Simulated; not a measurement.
CH$_{4}$BCl$_{2}$FO: several calculations on one system

Part 1: Relaxation

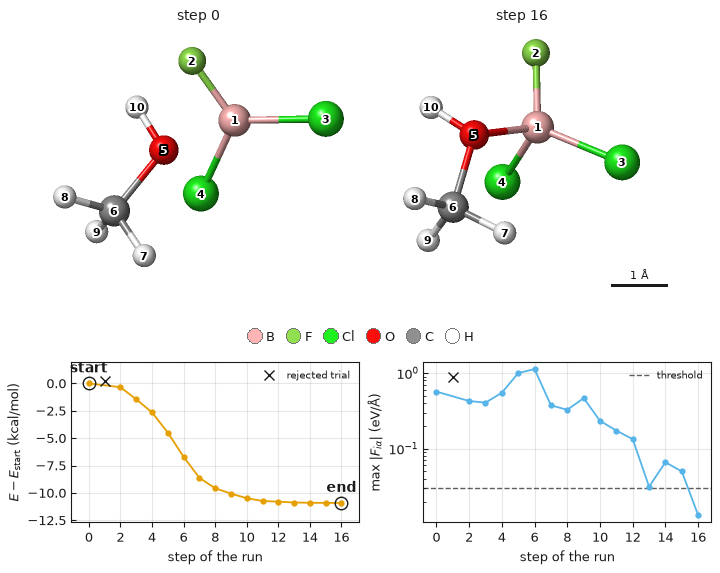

First and last geometry of a relaxation of CH$_{4}$BCl$_{2}$FO, with the history of the run. The picture is a ball-and-stick view, seen from a free direction.

The run was meant to prepare an end point of a later path (reaction) calculation, from a guessed geometry; whether the relaxed structure still is that end point isn't judged here.

These are results of RKS CAM-B3LYP-D4/cc-pVDZ, not measurements.

Input file:
```yaml
crystal:
  periodic: [false, false, false]
  atoms:
    - { symbol: B, position_ang: [0.158431, 0.458295, -0.129561] }
    - { symbol: F, position_ang: [-0.185409, 0.545222, 1.148544] }
    - { symbol: Cl, position_ang: [1.829446, 0.679043, -0.586046] }
    - { symbol: Cl, position_ang: [-1.121558, 0.343649, -1.326676] }
    - { symbol: O, position_ang: [0.205625, -2.027844, 0.636325] }
    - { symbol: C, position_ang: [-0.672994, -2.997427, 0.093559] }
    - { symbol: H, position_ang: [-0.101019, -3.570123, -0.649179] }
    - { symbol: H, position_ang: [-1.036412, -3.699673, 0.862575] }
    - { symbol: H, position_ang: [-1.540535, -2.538812, -0.413146] }
    - { symbol: H, position_ang: [-0.245774, -1.56653, 1.378605] }
basis:
  gaussian: { orbitals: cc-pVDZ }
hamiltonian:
  xc: cam_b3lyp
  dispersion: d4
relax:
  f_tol: 0.03
  max_steps: 50
output:
  orbitals: {}
```

Command:
```bash
dft run input.yaml --threads 4 --pin off --max-ram 5120MiB --backend cpu --events-out ev --progress --plain --runs-dir out
```

Read the history and describe the run.

Answer. It converged. The largest move after the best rigid fit is that of Cl3, 1.13 Å. By element the largest moves are Cl 1.13 Å, H 0.85 Å, O 0.65 Å, B 0.62 Å, F 0.42 Å, C 0.32 Å. Near-neighbour distances that change, for instance: B1–O5 2.602 → 1.641 Å, B1–Cl4 1.756 → 1.835 Å, B1–Cl3 1.746 → 1.816 Å, O5–C6 1.417 → 1.448 Å. New bonds form, among them: B1–O5 (2.60 → 1.64 Å). Bond angles that change, for instance: Cl3–B1–Cl4 121.8° → 115.1°, F2–B1–Cl4 118.2° → 113.2°, O5–C6–H8 111.9° → 107.8°. The energy falls by 10.9 kcal/mol in 15 accepted moves (16 points after the start). The largest force component goes from 0.57 to 0.013 eV/Å. The line search rejected the trial step at point 1 of the run, counted from 0. The run took 40 s on 4 threads of Arm Neoverse V2, on a shared host, peak memory 0.33 GiB.

```
step  E − E(0), kcal/mol  largest force component, eV/Å      note
   0                0.00                         0.5695          
   1                0.20                         0.8882  rejected
   2               -0.34                         0.4275          
   3               -1.44                         0.4066          
   4               -2.65                         0.5497          
   5               -4.49                         0.9994          
   6               -6.70                         1.1320          
   7               -8.62                         0.3752          
   8               -9.57                         0.3268          
   9              -10.06                         0.4672          
  10              -10.48                         0.2341          
  11              -10.73                         0.1733          
  12              -10.80                         0.1340          
  13              -10.87                         0.0315          
  14              -10.90                         0.0662          
  15              -10.91                         0.0500          
  16              -10.92                         0.0132
```

Part 2: Relaxation

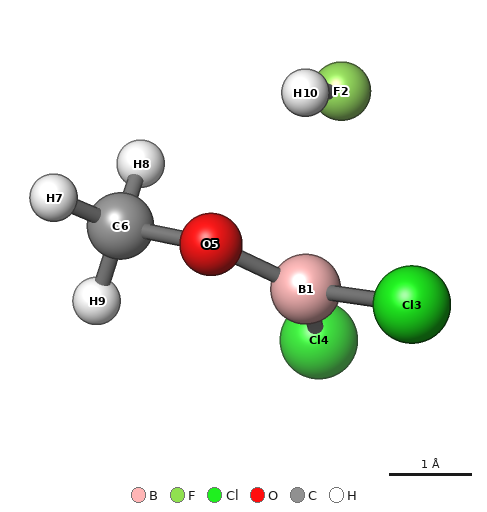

Starting structure of CH4BCl2FO. Style: ball-and-stick. Shown at a tilt.

The run was meant to prepare an end point of a later path (reaction) calculation, from a guessed geometry; whether the relaxed structure still is that end point isn't judged here.

These are results of RKS CAM-B3LYP-D4/cc-pVDZ, not measurements.

The input:
```yaml
crystal:
  periodic: [false, false, false]
  atoms:
    - { symbol: B, position_ang: [0.119881, -0.448902, -0.537893] }
    - { symbol: F, position_ang: [-0.322249, -0.319021, 1.946385] }
    - { symbol: Cl, position_ang: [1.473618, 0.67535, -0.528901] }
    - { symbol: Cl, position_ang: [-1.457474, 0.064613, -1.126868] }
    - { symbol: O, position_ang: [0.38585, -1.746412, -0.175249] }
    - { symbol: C, position_ang: [-0.640063, -2.735565, -0.119083] }
    - { symbol: H, position_ang: [-0.150001, -3.694096, 0.095215] }
    - { symbol: H, position_ang: [-1.353355, -2.49256, 0.681959] }
    - { symbol: H, position_ang: [-1.178698, -2.799698, -1.075279] }
    - { symbol: H, position_ang: [0.412291, -0.877908, 1.854715] }
basis:
  gaussian: { orbitals: cc-pVDZ }
hamiltonian:
  xc: cam_b3lyp
  dispersion: d4
relax:
  f_tol: 0.03
  max_steps: 50
```

Launched with:
```bash
dft run input.yaml --threads 4 --pin off --max-ram 5120MiB --backend cpu --events-out ev --progress --plain --runs-dir out
```

Question: What does the optimiser find from here?

Answer: Over 10 accepted moves (12 points after the start) the energy falls by 1.46 kcal/mol. The largest force component goes from 1.1 to 0.018 eV/Å. The line search rejected the trial steps at points 2, 6 of the run, counted from 0. The atom that moves furthest after the best rigid fit is F2 (0.57 Å). Largest moves by element: F 0.57 Å, Cl 0.40 Å, H 0.27 Å, O 0.17 Å, B 0.16 Å, C 0.13 Å. Near-neighbour distances that change, for instance: B1–O5 1.373 → 1.345 Å, O5–C6 1.426 → 1.435 Å, F2–H10 0.928 → 0.934 Å. The run took 31 s on 4 threads of Arm Neoverse V2 (shared host), peak memory 0.34 GiB.

The structure at the end:

```xyz
10

B     0.1210   -0.4032   -0.6862
F    -0.2334   -0.7479    2.3061
Cl    1.4174    0.7791   -0.6009
Cl   -1.3829   -0.0081   -1.5158
O     0.3335   -1.5990   -0.1078
C    -0.6585   -2.6333   -0.0357
H    -0.1303   -3.5562    0.2313
H    -1.3817   -2.3761    0.7497
H    -1.1674   -2.7548   -1.0004
H     0.3720   -1.0747    1.6746
```

After the run, drawn alike:

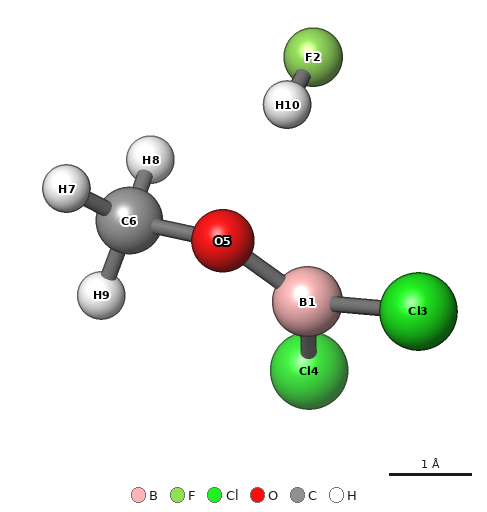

Limits of the set-up: the start holds two separate molecules, 2.2 Å apart at their closest, whose relative position is a soft coordinate.

Part 3: Path

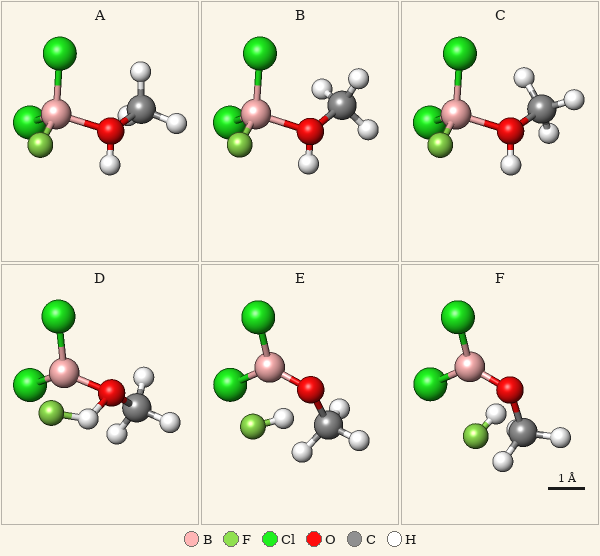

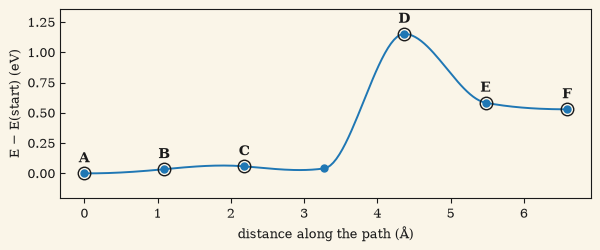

NEB run on CH₄BCl₂FO. Images are numbered from 0 (start) to 6 (end). Frames A to F are images 0, 1, 2, 4, 5, 6. The picture is a ball-and-stick view, seen at a tilt.

The calculation used RKS CAM-B3LYP-D4/cc-pVDZ. Run with 5 movable images; climbing image; force threshold 0.05 eV/Å; iteration limit 60; starting path through a guess of the saddle point.

### Read off the barrier and say what moves.

The path has more than one stage, and so few images may leave a stage unresolved. Breaking: B–F (1.36 → 3.03 Å), H–O (0.97 → 1.86 Å). Forming: F–H (2.39 → 0.93 Å). Forward barrier 1.15 eV, backward barrier 0.62 eV, with image 4 at the top; the reaction energy is +0.53 eV. The band converged in 24 iterations. The largest component of the band force went from 6.9 to 0.039 eV/Å. The climbing image converged on the top of the path. Its vibrational analysis gives one imaginary mode (906i cm⁻¹), as a transition state must have.

Cost: 4.1 min on 4 threads of Arm Neoverse V2, on a shared host, peak memory 0.34 GiB.
